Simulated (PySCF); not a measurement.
# Excited-state calculation, with input and output: C$_{4}$H$_{4}$F$_{2}$O

System: C$_{4}$H$_{4}$F$_{2}$O.
Method: TDDFT wB97X-D/def2-SVPD, vertical, gas phase, core orbitals frozen in the response (PySCF 2.14.0).

The geometry comes from this level: PBE0-D3(BJ)/def2-SVP.

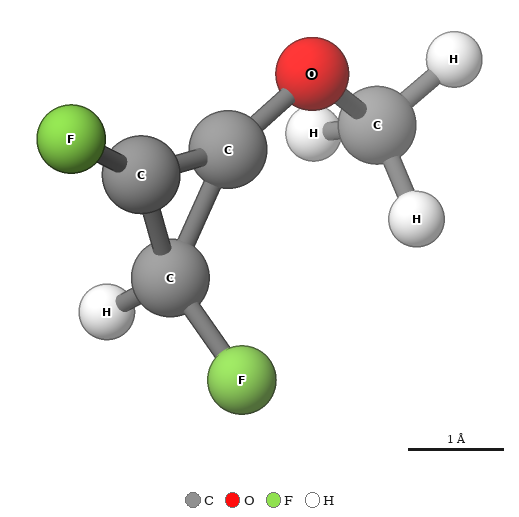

The structure (ball-and-stick view, seen at a tilt).

### Input
```
{"job": {"kind": "uv", "xc": "wB97X-D", "basis": "def2-SVPD", "dynamic": true, "nstates": 6, "ntriplets": 0}, "charge": 0, "multiplicity": 1}
C      1.726329    -0.518084    -0.349945
O      1.100096     0.721744    -0.065791
C     -0.211383     0.676471     0.015552
C     -1.374220     1.237807     0.197316
F     -2.092308     2.309444     0.412073
C     -1.410183    -0.200992    -0.018521
F     -1.635165    -1.064062     1.037156
H      2.803757    -0.364522    -0.216911
H      1.529579    -0.831589    -1.387517
H      1.375430    -1.300618     0.341149
H     -1.789609    -0.690135    -0.931729
```

The first line tells a small driver script what to run in PySCF; the rest is the geometry in Å.

Machine: 1 CPU thread, shared host.

Run as:
```bash
OMP_NUM_THREADS=1 python <driver script> task.json out
```

### Output
```
coarse grid: 10088 points
cycle   1  E = -429.0158739096  dE =  1.449e+00  |g| = 7.377e-01  |ddm| = 4.616e+00
cycle   2  E = -428.9903090690  dE =  2.556e-02  |g| = 8.895e-01  |ddm| = 1.589e+00
cycle   3  E = -429.1198456707  dE = -1.295e-01  |g| = 6.451e-02  |ddm| = 8.428e-01
cycle   4  E = -429.1206996117  dE = -8.539e-04  |g| = 2.203e-02  |ddm| = 1.084e-01
cycle   5  E = -429.1208008984  dE = -1.013e-04  |g| = 1.305e-02  |ddm| = 5.378e-02
cycle   6  E = -429.1208392476  dE = -3.835e-05  |g| = 2.549e-03  |ddm| = 2.071e-02
cycle   7  E = -429.1208411210  dE = -1.873e-06  |g| = 7.455e-04  |ddm| = 6.624e-03
final grid: 100736 points
cycle   8  E = -429.1857959539  dE = -1.163e-04  |g| = 7.918e-03  |ddm| = 1.688e-01
cycle   9  E = -429.1857955485  dE =  4.054e-07  |g| = 9.111e-03  |ddm| = 2.424e-02
cycle  10  E = -429.1858078984  dE = -1.235e-05  |g| = 5.828e-04  |ddm| = 6.946e-03
cycle  11  E = -429.1858079859  dE = -8.741e-08  |g| = 4.025e-04  |ddm| = 2.585e-03
cycle  12  E = -429.1858080253  dE = -3.940e-08  |g| = 1.042e-04  |ddm| = 8.576e-04
cycle  13  E = -429.1858080279  dE = -2.626e-09  |g| = 2.909e-05  |ddm| = 1.945e-04
cycle  14  E = -429.1858080282  dE = -3.022e-10  |g| = 1.298e-05  |ddm| = 1.100e-04
```

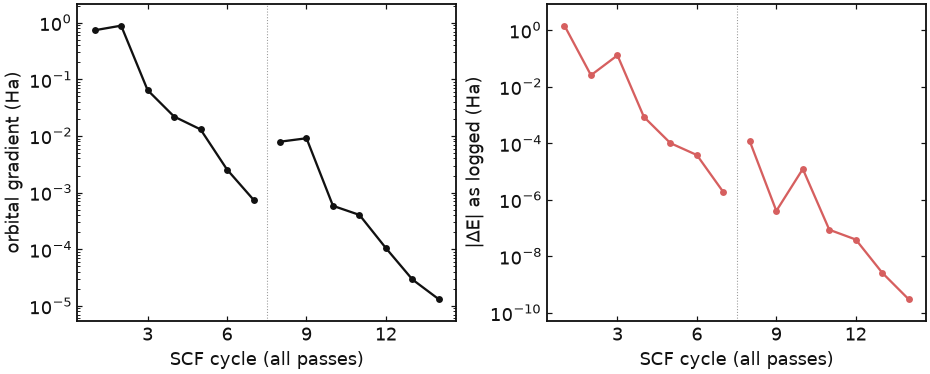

Convergence of the self-consistent field: orbital gradient and size of the energy change against the SCF cycle. The dotted line marks the change from a coarse to the final integration grid. The first 7 cycles use a coarse grid, the final grid takes over at cycle 8, and the field converges after 14 cycles in all.

```
converged SCF energy = -429.1858080282

Static polarisability (au): isotropic 51.894, principal 41.137 49.542 65.003

Singlet excitations
state   eV       nm        f      main configurations
  1   6.6129    187.5   0.02522   H->L 0.83
  2   7.3796    168.0   0.14965   H->L+2 0.56, H->L+1 0.32
  3   7.9957    155.1   0.00822   H->L+1 0.46, H->L+2 0.23, H->L+4 0.10
  4   8.1769    151.6   0.01192   H-1->L+2 0.49, H->L+3 0.19, H-1->L+1 0.12
  5   8.2762    149.8   0.01118   H->L+3 0.58, H-1->L+2 0.14
  6   8.5489    145.0   0.04061   H-1->L 0.52, H-2->L+2 0.14, H-1->L+1 0.11
```

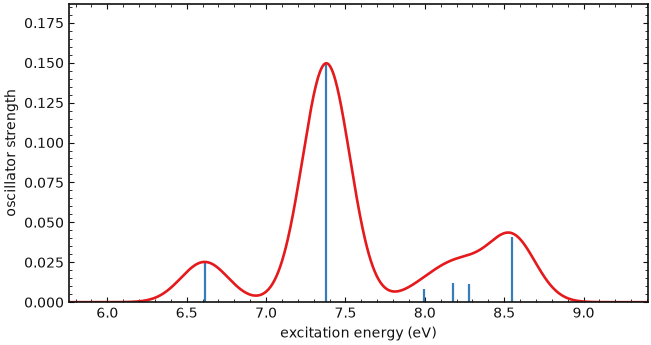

Computed excitations as sticks (degenerate states added up, dark ones marked on the axis), with a Gaussian envelope of 0.35 eV full width at half maximum, scaled to the tallest. Of the 6 states the lowest lies at 6.61 eV (f = 0.025); the strongest line is at 7.38 eV, or 168 nm (f = 0.150).

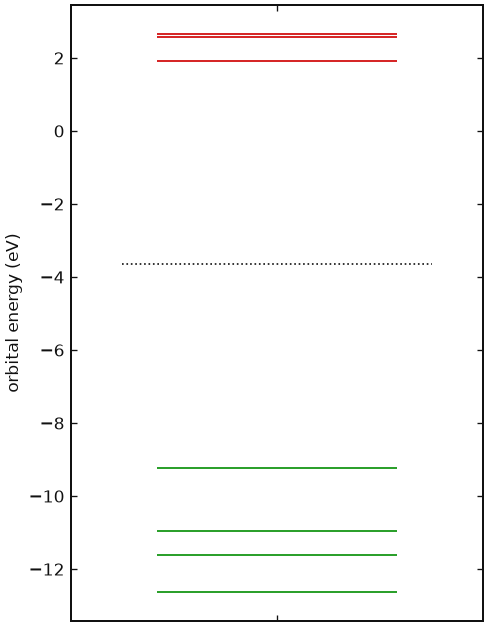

Orbital energies near the frontier; the dotted line parts filled from empty levels, and levels within 0.02 eV of each other stand side by side. Highest filled −9.22 eV, lowest empty 1.91 eV, 11.13 eV apart.

### Key numbers

```json
{"quantity": "outcome", "value": "converged"}
{"quantity": "total energy", "value": "−429.185808 hartree"}
{"quantity": "HOMO", "value": "−9.22 eV"}
{"quantity": "LUMO", "value": "1.91 eV"}
{"quantity": "dipole moment", "value": "3.01 D"}
{"quantity": "mean polarisability", "value": "51.89 a.u."}
{"quantity": "lowest excitation", "value": "6.61 eV"}
{"quantity": "wall time", "value": "48 s"}
{"quantity": "peak memory", "value": "0.82 GiB"}
```

Hardware used: one thread of Arm Neoverse N1. The machine was shared with other jobs.
